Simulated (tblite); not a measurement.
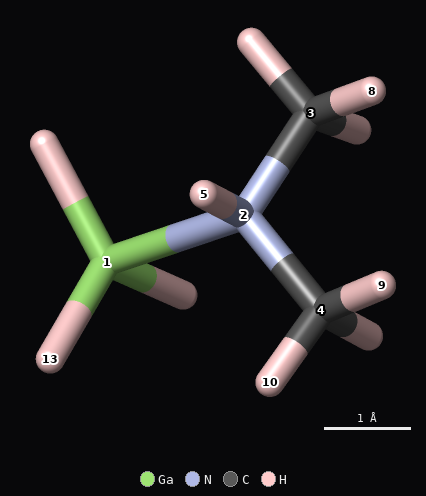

**Figure 1.** The input geometry (stick view, seen at a tilt; atoms are numbered from 1 in the order of the input). Sticks mark near contacts. Bond lengths as drawn: C–H 1.09 Å, C–N 1.47 Å, Ga–H 1.55 Å, Ga–N 2.23 Å and H–N 1.02 Å.

## Geometry relaxation of C₂H₁₀GaN

- system: C₂H₁₀GaN (Ga(NHMe2)H3)
- method: IPEA1-xTB, R-SCC (tblite 0.8.0)

The geometry comes from this level: GFN1-xTB.

**Input (run.py)**
```python
import json
import numpy as np
from ase.io import read
from tblite.ase import TBLite
from ase.units import kcal, mol as mol_
from ase.units import Debye
from ase.optimize import LBFGS

mol = read("start.xyz")
start = mol.get_positions()

mol.calc = TBLite(method="IPEA1-xTB", multiplicity=1, verbosity=0)
opt = LBFGS(mol, trajectory="opt.traj", logfile="-")
done = opt.run(fmax=0.02, steps=400)
print("converged:", done, "after", opt.nsteps, "steps")
print(f"Energy: {mol.get_potential_energy() / (kcal / mol_):.6f} kcal/mol")
print(f"Dipole: {np.linalg.norm(mol.get_dipole_moment()) / Debye:.4f} D")
for a, q in zip(mol, mol.get_charges()):
    print(f"{a.symbol}{a.index + 1} {q:+.4f}")
print("Final positions (angstrom):")
for a in mol:
    print(f"{a.symbol:<2} {a.x:12.6f} {a.y:12.6f} {a.z:12.6f}")
print(f"largest displacement {np.linalg.norm(mol.positions - start, axis=1).max():.4f} angstrom")
json.dump(dict(energy=mol.get_potential_energy(), forces=mol.get_forces().tolist(), dipole=mol.get_dipole_moment().tolist(), charges=mol.get_charges().tolist(),
               symbols=mol.get_chemical_symbols(), start=start.tolist(), final=mol.positions.tolist(), success=bool(done)), open("results.json", "w"))
```

**File start.xyz**
```
14

Ga     0.158270     0.313680    -1.961520
N      0.155090     0.287480     0.264130
C      0.941440    -0.804900     0.856150
C     -1.190450     0.321850     0.856300
H      0.609230     1.147870     0.569470
H      1.957210    -0.753000     0.463400
H      0.499990    -1.762870     0.581980
H      0.967950    -0.715290     1.946080
H     -1.131290     0.402560     1.945700
H     -1.722650     1.185940     0.457240
H     -1.730400    -0.586460     0.589310
H      1.695690     0.312510    -2.182470
H     -0.596360     1.657160    -2.162390
H     -0.613720    -1.006520    -2.223360
```

Run on 1 thread of Arm Neoverse V2, 24 GiB of memory available, shared host.

Launch command:
```bash
python run.py
```

**What the program printed**
```
Step     Time          Energy          fmax
LBFGS:    0 20:13:20     -430.361438        0.841355
LBFGS:    1 20:13:20     -430.378732        0.720676
LBFGS:    2 20:13:20     -430.404995        0.475483
LBFGS:    3 20:13:20     -430.413555        0.437000
LBFGS:    4 20:13:20     -430.417262        0.116239
LBFGS:    5 20:13:20     -430.417982        0.061110
LBFGS:    6 20:13:20     -430.418496        0.092459
LBFGS:    7 20:13:20     -430.419044        0.102074
LBFGS:    8 20:13:20     -430.419548        0.066167
LBFGS:    9 20:13:20     -430.420047        0.054852
LBFGS:   10 20:13:20     -430.420431        0.047599
LBFGS:   11 20:13:20     -430.420641        0.031229
LBFGS:   12 20:13:20     -430.420741        0.022122
LBFGS:   13 20:13:20     -430.420801        0.016157
converged: True after 13 steps
Energy: -9925.739546 kcal/mol
Dipole: 6.9456 D
Ga1 -0.0687
N2 -0.1765
C3 +0.0100
C4 +0.0101
H5 +0.1923
H6 +0.0551
H7 +0.0534
H8 +0.0451
H9 +0.0451
H10 +0.0552
H11 +0.0533
H12 -0.0900
H13 -0.0901
H14 -0.0942
Final positions (angstrom):
Ga     0.156870     0.307932    -1.876242
N      0.154216     0.286624     0.237062
C      0.941312    -0.803888     0.840972
C     -1.189802     0.322909     0.842050
H      0.611497     1.150945     0.538717
H      1.960065    -0.758837     0.459112
H      0.498713    -1.760275     0.570784
H      0.954294    -0.701151     1.927411
H     -1.111587     0.399370     1.927894
H     -1.729669     1.185460     0.454281
H     -1.727902    -0.585184     0.578639
H      1.675891     0.311843    -2.157039
H     -0.588517     1.635182    -2.139711
H     -0.605382    -0.990917    -2.203911
largest displacement 0.0855 angstrom
```

**Trajectory as extended XYZ (Å, eV, eV/Å), 14 frames, from step=0 to step=13**
```
14
Properties=species:S:1:pos:R:3:forces:R:3 step=0 energy=-430.36144
Ga    0.1583    0.3137   -1.9615   -0.0196  -0.0358   0.8404
N     0.1551    0.2875    0.2641   -0.0737  -0.1241  -0.6705
C     0.9414   -0.8049    0.8561    0.1001  -0.1161  -0.0222
C    -1.1905    0.3219    0.8563   -0.1577   0.0199  -0.0146
H     0.6092    1.1479    0.5695    0.0952   0.1721  -0.0245
H     1.9572   -0.7530    0.4634   -0.0115  -0.0287   0.0359
H     0.5000   -1.7629    0.5820    0.0116   0.0659   0.0071
H     0.9679   -0.7153    1.9461   -0.0278   0.0223  -0.0879
H    -1.1313    0.4026    1.9457    0.0345  -0.0114  -0.0895
H    -1.7227    1.1859    0.4572   -0.0155  -0.0317   0.0384
H    -1.7304   -0.5865    0.5893    0.0484   0.0515   0.0056
H     1.6957    0.3125   -2.1825   -0.2566   0.0023  -0.0059
H    -0.5964    1.6572   -2.1624    0.1290  -0.2436  -0.0115
H    -0.6137   -1.0065   -2.2234    0.1434   0.2573  -0.0007
14
Properties=species:S:1:pos:R:3:forces:R:3 step=1 energy=-430.37873
Ga    0.1580    0.3132   -1.9495   -0.0071  -0.0259   0.7202
N     0.1540    0.2857    0.2545    0.0601   0.1206  -0.2019
C     0.9429   -0.8066    0.8558   -0.0204   0.0237  -0.1068
C    -1.1927    0.3221    0.8561    0.0281  -0.0033  -0.1034
H     0.6106    1.1503    0.5691   -0.0633  -0.1262  -0.1658
H     1.9570   -0.7534    0.4639    0.0528  -0.0337   0.0130
H     0.5002   -1.7619    0.5821   -0.0028  -0.0145  -0.0054
H     0.9676   -0.7150    1.9448   -0.0415   0.0481  -0.0779
H    -1.1308    0.4024    1.9444    0.0634  -0.0075  -0.0743
H    -1.7229    1.1855    0.4578   -0.0597   0.0229   0.0143
H    -1.7297   -0.5857    0.5894   -0.0105  -0.0072  -0.0060
H     1.6920    0.3125   -2.1825   -0.2094   0.0018   0.0009
H    -0.5945    1.6537   -2.1625    0.1018  -0.1957  -0.0051
H    -0.6117   -1.0028   -2.2234    0.1086   0.1969  -0.0017
14
Properties=species:S:1:pos:R:3:forces:R:3 step=2 energy=-430.40499
Ga    0.1574    0.3117   -1.9112    0.0223   0.0075   0.3175
N     0.1549    0.2878    0.2368   -0.0278  -0.0643   0.4703
C     0.9438   -0.8076    0.8518   -0.0997   0.2049  -0.1536
C    -1.1943    0.3224    0.8523    0.2286   0.0330  -0.1547
H     0.6100    1.1488    0.5630   -0.0547  -0.1048  -0.1930
H     1.9587   -0.7550    0.4649    0.0877  -0.0390  -0.0173
H     0.5002   -1.7614    0.5820   -0.0292  -0.0809  -0.0425
H     0.9657   -0.7130    1.9407   -0.0701   0.0897  -0.1146
H    -1.1281    0.4020    1.9404    0.1129  -0.0073  -0.1057
H    -1.7252    1.1858    0.4589   -0.0899   0.0566  -0.0170
H    -1.7293   -0.5851    0.5893   -0.0530  -0.0715  -0.0420
H     1.6807    0.3126   -2.1826   -0.0699   0.0003   0.0240
H    -0.5889    1.6430   -2.1629    0.0259  -0.0606   0.0172
H    -0.6056   -0.9919   -2.2234    0.0167   0.0363   0.0115
14
Properties=species:S:1:pos:R:3:forces:R:3 step=3 energy=-430.41355
Ga    0.1575    0.3112   -1.8901    0.0139   0.0016   0.0952
N     0.1538    0.2858    0.2355    0.0493   0.0822   0.4264
C     0.9431   -0.8052    0.8480   -0.0574   0.0132  -0.0599
C    -1.1919    0.3232    0.8486    0.0461  -0.0398  -0.0617
H     0.6098    1.1483    0.5581   -0.0622  -0.1180  -0.1750
H     1.9605   -0.7563    0.4652    0.0431  -0.0175  -0.0301
H     0.4998   -1.7621    0.5813    0.0024  -0.0127  -0.0374
H     0.9638   -0.7107    1.9370   -0.0636   0.0889  -0.1012
H    -1.1252    0.4016    1.9369    0.1085  -0.0023  -0.0952
H    -1.7274    1.1865    0.4592   -0.0452   0.0305  -0.0283
H    -1.7297   -0.5858    0.5885   -0.0137  -0.0057  -0.0361
H     1.6748    0.3127   -2.1822    0.0007  -0.0001   0.0417
H    -0.5862    1.6376   -2.1628   -0.0072  -0.0002   0.0362
H    -0.6028   -0.9867   -2.2233   -0.0148  -0.0200   0.0253
14
Properties=species:S:1:pos:R:3:forces:R:3 step=4 energy=-430.41726
Ga    0.1578    0.3109   -1.8781    0.0005  -0.0057  -0.0111
N     0.1540    0.2859    0.2404   -0.0163  -0.0338   0.1100
C     0.9424   -0.8050    0.8458    0.0300  -0.0083   0.0090
C    -1.1914    0.3227    0.8464   -0.0223   0.0209   0.0084
H     0.6092    1.1470    0.5532    0.0264   0.0491  -0.0511
H     1.9617   -0.7572    0.4648   -0.0092  -0.0091  -0.0275
H     0.4999   -1.7621    0.5803   -0.0108  -0.0228  -0.0499
H     0.9618   -0.7081    1.9334   -0.0400   0.0556  -0.0292
H    -1.1219    0.4014    1.9334    0.0680  -0.0014  -0.0287
H    -1.7290    1.1872    0.4589   -0.0048  -0.0112  -0.0243
H    -1.7298   -0.5858    0.5876   -0.0133  -0.0208  -0.0478
H     1.6719    0.3127   -2.1813    0.0334  -0.0005   0.0530
H    -0.5849    1.6348   -2.1620   -0.0194   0.0228   0.0493
H    -0.6016   -0.9844   -2.2226   -0.0222  -0.0349   0.0399
14
Properties=species:S:1:pos:R:3:forces:R:3 step=5 energy=-430.41798
Ga    0.1578    0.3108   -1.8771   -0.0044  -0.0093  -0.0085
N     0.1537    0.2853    0.2433    0.0076   0.0153  -0.0266
C     0.9428   -0.8051    0.8456    0.0011  -0.0452   0.0123
C    -1.1916    0.3230    0.8462   -0.0375  -0.0233   0.0129
H     0.6095    1.1477    0.5517    0.0192   0.0350  -0.0314
H     1.9617   -0.7574    0.4642   -0.0031  -0.0038  -0.0285
H     0.4997   -1.7625    0.5793    0.0039   0.0034  -0.0357
H     0.9608   -0.7068    1.9324   -0.0233   0.0354   0.0085
H    -1.1203    0.4014    1.9324    0.0424   0.0011   0.0076
H    -1.7293    1.1870    0.4584   -0.0021  -0.0046  -0.0253
H    -1.7300   -0.5862    0.5866    0.0004   0.0066  -0.0341
H     1.6722    0.3127   -2.1802    0.0270  -0.0007   0.0548
H    -0.5851    1.6350   -2.1611   -0.0150   0.0154   0.0516
H    -0.6019   -0.9849   -2.2219   -0.0161  -0.0253   0.0424
14
Properties=species:S:1:pos:R:3:forces:R:3 step=6 energy=-430.41850
Ga    0.1578    0.3106   -1.8766   -0.0048  -0.0083  -0.0070
N     0.1537    0.2853    0.2447    0.0050   0.0119  -0.0916
C     0.9429   -0.8059    0.8457    0.0021  -0.0054   0.0026
C    -1.1923    0.3227    0.8463   -0.0062  -0.0004   0.0036
H     0.6101    1.1487    0.5501    0.0118   0.0207  -0.0141
H     1.9617   -0.7577    0.4633   -0.0137  -0.0053  -0.0168
H     0.4996   -1.7627    0.5780    0.0013  -0.0008  -0.0266
H     0.9598   -0.7053    1.9320   -0.0109   0.0126   0.0208
H    -1.1185    0.4014    1.9320    0.0170  -0.0014   0.0201
H    -1.7295    1.1870    0.4576    0.0035  -0.0141  -0.0140
H    -1.7302   -0.5863    0.5854   -0.0015   0.0021  -0.0253
H     1.6729    0.3127   -2.1785    0.0144  -0.0011   0.0543
H    -0.5856    1.6354   -2.1595   -0.0087   0.0045   0.0512
H    -0.6024   -0.9856   -2.2206   -0.0095  -0.0150   0.0429
14
Properties=species:S:1:pos:R:3:forces:R:3 step=7 energy=-430.41904
Ga    0.1576    0.3101   -1.8759   -0.0030  -0.0055  -0.0108
N     0.1538    0.2855    0.2447    0.0044   0.0111  -0.1014
C     0.9431   -0.8065    0.8456   -0.0236   0.0230  -0.0141
C    -1.1929    0.3226    0.8463    0.0313  -0.0057  -0.0126
H     0.6108    1.1499    0.5478   -0.0037  -0.0083  -0.0062
H     1.9614   -0.7581    0.4620   -0.0109  -0.0047  -0.0042
H     0.4996   -1.7631    0.5760    0.0068   0.0155  -0.0067
H     0.9584   -0.7034    1.9318    0.0011  -0.0109   0.0128
H    -1.1161    0.4013    1.9319   -0.0085  -0.0048   0.0134
H    -1.7298    1.1865    0.4564    0.0029  -0.0111  -0.0024
H    -1.7305   -0.5865    0.5835    0.0085   0.0151  -0.0061
H     1.6739    0.3126   -2.1754   -0.0017  -0.0016   0.0506
H    -0.5862    1.6358   -2.1566   -0.0015  -0.0080   0.0473
H    -0.6031   -0.9867   -2.2182   -0.0021  -0.0040   0.0404
14
Properties=species:S:1:pos:R:3:forces:R:3 step=8 energy=-430.41955
Ga    0.1575    0.3096   -1.8753   -0.0009  -0.0027  -0.0173
N     0.1540    0.2858    0.2433    0.0022   0.0060  -0.0659
C     0.9427   -0.8067    0.8453   -0.0197   0.0460  -0.0268
C    -1.1928    0.3222    0.8460    0.0479   0.0100  -0.0252
H     0.6114    1.1510    0.5453   -0.0165  -0.0322  -0.0049
H     1.9610   -0.7587    0.4607   -0.0152  -0.0028   0.0110
H     0.4996   -1.7632    0.5739    0.0042   0.0226   0.0095
H     0.9569   -0.7016    1.9317    0.0067  -0.0267  -0.0103
H    -1.1138    0.4012    1.9318   -0.0243  -0.0091  -0.0083
H    -1.7300    1.1859    0.4553    0.0070  -0.0126   0.0117
H    -1.7306   -0.5864    0.5815    0.0156   0.0165   0.0096
H     1.6748    0.3126   -2.1714   -0.0124  -0.0023   0.0430
H    -0.5868    1.6360   -2.1529    0.0027  -0.0151   0.0394
H    -0.6038   -0.9878   -2.2151    0.0027   0.0024   0.0344
14
Properties=species:S:1:pos:R:3:forces:R:3 step=9 energy=-430.42005
Ga    0.1573    0.3090   -1.8749    0.0005  -0.0008  -0.0207
N     0.1542    0.2863    0.2407   -0.0029  -0.0047  -0.0111
C     0.9422   -0.8061    0.8444   -0.0183   0.0422  -0.0299
C    -1.1920    0.3222    0.8452    0.0443   0.0091  -0.0282
H     0.6117    1.1515    0.5426   -0.0184  -0.0348  -0.0045
H     1.9602   -0.7592    0.4595   -0.0035   0.0034   0.0175
H     0.4998   -1.7627    0.5718   -0.0011   0.0278   0.0213
H     0.9555   -0.7003    1.9312    0.0083  -0.0323  -0.0341
H    -1.1118    0.4008    1.9314   -0.0296  -0.0111  -0.0312
H    -1.7301    1.1850    0.4543    0.0054   0.0010   0.0175
H    -1.7304   -0.5859    0.5795    0.0226   0.0149   0.0212
H     1.6755    0.3124   -2.1664   -0.0149  -0.0030   0.0306
H    -0.5874    1.6360   -2.1482    0.0030  -0.0150   0.0271
H    -0.6046   -0.9889   -2.2112    0.0045   0.0033   0.0244
14
Properties=species:S:1:pos:R:3:forces:R:3 step=10 energy=-430.42043
Ga    0.1571    0.3085   -1.8751    0.0000  -0.0006  -0.0160
N     0.1542    0.2865    0.2383   -0.0027  -0.0049   0.0269
C     0.9414   -0.8050    0.8432    0.0018   0.0206  -0.0251
C    -1.1908    0.3222    0.8441    0.0156   0.0135  -0.0238
H     0.6118    1.1515    0.5403   -0.0120  -0.0221  -0.0047
H     1.9595   -0.7596    0.4588    0.0065   0.0103   0.0166
H     0.4998   -1.7618    0.5706   -0.0115   0.0177   0.0206
H     0.9545   -0.6997    1.9302    0.0060  -0.0261  -0.0393
H    -1.1107    0.4003    1.9304   -0.0234  -0.0097  -0.0366
H    -1.7301    1.1844    0.4538    0.0055   0.0131   0.0164
H    -1.7297   -0.5853    0.5783    0.0203   0.0011   0.0208
H     1.6758    0.3123   -2.1617   -0.0085  -0.0034   0.0172
H    -0.5879    1.6357   -2.1438   -0.0005  -0.0083   0.0140
H    -0.6051   -0.9898   -2.2075    0.0029  -0.0010   0.0132
14
Properties=species:S:1:pos:R:3:forces:R:3 step=11 energy=-430.42064
Ga    0.1570    0.3082   -1.8756   -0.0013  -0.0014  -0.0056
N     0.1542    0.2866    0.2371   -0.0016  -0.0030   0.0266
C     0.9411   -0.8042    0.8421    0.0083  -0.0031  -0.0123
C    -1.1899    0.3225    0.8431   -0.0071   0.0057  -0.0112
H     0.6116    1.1511    0.5392   -0.0005   0.0001  -0.0016
H     1.9593   -0.7596    0.4588    0.0185   0.0141   0.0069
H     0.4996   -1.7609    0.5704   -0.0168   0.0047   0.0112
H     0.9541   -0.7000    1.9290    0.0040  -0.0156  -0.0267
H    -1.1107    0.3998    1.9294   -0.0140  -0.0054  -0.0251
H    -1.7299    1.1843    0.4539    0.0019   0.0245   0.0071
H    -1.7289   -0.5849    0.5782    0.0127  -0.0100   0.0118
H     1.6759    0.3121   -2.1589    0.0002  -0.0035   0.0080
H    -0.5881    1.6354   -2.1413   -0.0045  -0.0008   0.0052
H    -0.6053   -0.9903   -2.2053    0.0002  -0.0062   0.0057
14
Properties=species:S:1:pos:R:3:forces:R:3 step=12 energy=-430.42074
Ga    0.1570    0.3080   -1.8760   -0.0021  -0.0020   0.0029
N     0.1542    0.2866    0.2369    0.0015   0.0031   0.0105
C     0.9411   -0.8039    0.8415    0.0129  -0.0131  -0.0062
C    -1.1897    0.3227    0.8425   -0.0178   0.0039  -0.0053
H     0.6115    1.1509    0.5389    0.0051   0.0106   0.0008
H     1.9596   -0.7593    0.4590    0.0168   0.0129   0.0003
H     0.4993   -1.7605    0.5706   -0.0161  -0.0045   0.0012
H     0.9542   -0.7006    1.9281    0.0035  -0.0080  -0.0083
H    -1.1111    0.3996    1.9285   -0.0076  -0.0014  -0.0074
H    -1.7298    1.1848    0.4541    0.0019   0.0220   0.0010
H    -1.7283   -0.5849    0.5784    0.0049  -0.0143   0.0023
H     1.6758    0.3120   -2.1577    0.0046  -0.0033   0.0040
H    -0.5883    1.6352   -2.1403   -0.0063   0.0026   0.0015
H    -0.6053   -0.9906   -2.2044   -0.0012  -0.0084   0.0026
14
Properties=species:S:1:pos:R:3:forces:R:3 step=13 energy=-430.42080
Ga    0.1569    0.3079   -1.8762   -0.0022  -0.0019   0.0074
N     0.1542    0.2866    0.2371    0.0026   0.0053  -0.0040
C     0.9413   -0.8039    0.8410    0.0067  -0.0121   0.0005
C    -1.1898    0.3229    0.8420   -0.0134  -0.0005   0.0013
H     0.6115    1.1509    0.5387    0.0067   0.0134   0.0034
H     1.9601   -0.7588    0.4591    0.0121   0.0089  -0.0045
H     0.4987   -1.7603    0.5708   -0.0102  -0.0068  -0.0060
H     0.9543   -0.7012    1.9274    0.0043  -0.0044   0.0033
H    -1.1116    0.3994    1.9279   -0.0053   0.0015   0.0036
H    -1.7297    1.1855    0.4543    0.0013   0.0157  -0.0034
H    -1.7279   -0.5852    0.5786   -0.0003  -0.0108  -0.0048
H     1.6759    0.3118   -2.1570    0.0047  -0.0031   0.0021
H    -0.5885    1.6352   -2.1397   -0.0060   0.0023  -0.0002
H    -0.6054   -0.9909   -2.2039   -0.0010  -0.0077   0.0015
```

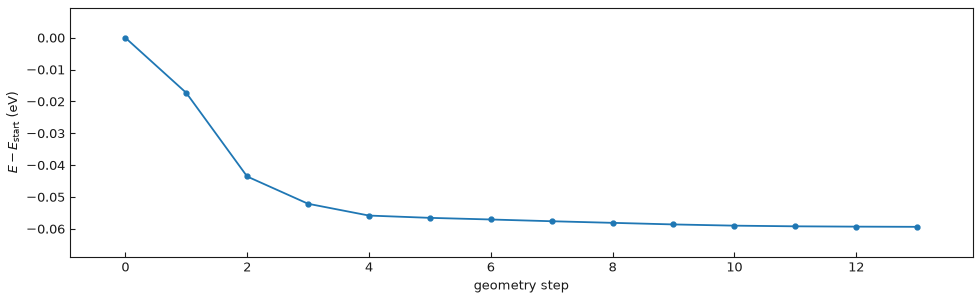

**Figure 2.** Progress of the relaxation, step by step (steps are counted from 0).

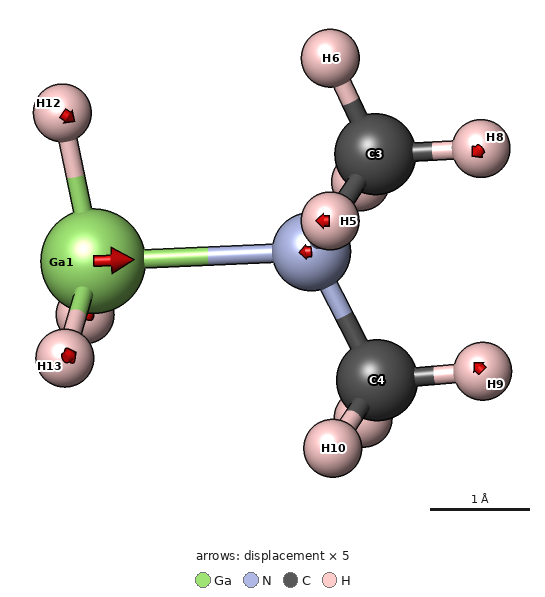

**Figure 3.** The starting structure with the displacements as red arrows, magnified 5 times (ball-and-stick view, seen at a tilt). The two geometries are laid on each other by the best rigid fit. Ga1 moves most after the best rigid fit: 0.085 Å. By element the largest moves are Ga 0.085 Å, H 0.033 Å, N 0.027 Å, C 0.015 Å. Among the contacts that change: Ga1–N2 2.226 → 2.113 Å, Ga1–H12 1.553 → 1.545 Å. Among the angles that change: N2–Ga1–H14 99.1° → 101.7°, N2–Ga1–H13 98.0° → 100.3°, N2–Ga1–H12 98.3° → 100.5°. The energy falls by 0.059 eV in 13 geometry steps. Largest force component: 0.84 eV/Å at the start, 0.016 eV/Å at the end. (Atoms are counted from 1 in the order of the input.)

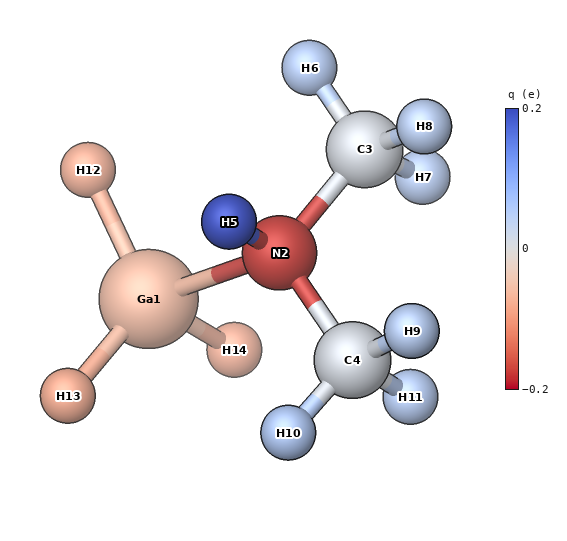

**Figure 4.** Mulliken charges, as the colour of each atom (ball-and-stick view, seen at a tilt; atoms are numbered from 1 in the order of the input). By element: Ga −0.07, N −0.18, C +0.01 and H −0.09 to +0.19 e.

**Results in brief**

```csv
quantity,value
outcome,converged
total energy,−15.817673 hartree
largest force,0.016 eV/Å
dipole moment,6.95 D
wall time,0.62 s
peak memory,0.11 GiB
```

**Remarks**

Settings chosen away from the usual ones: fmax.
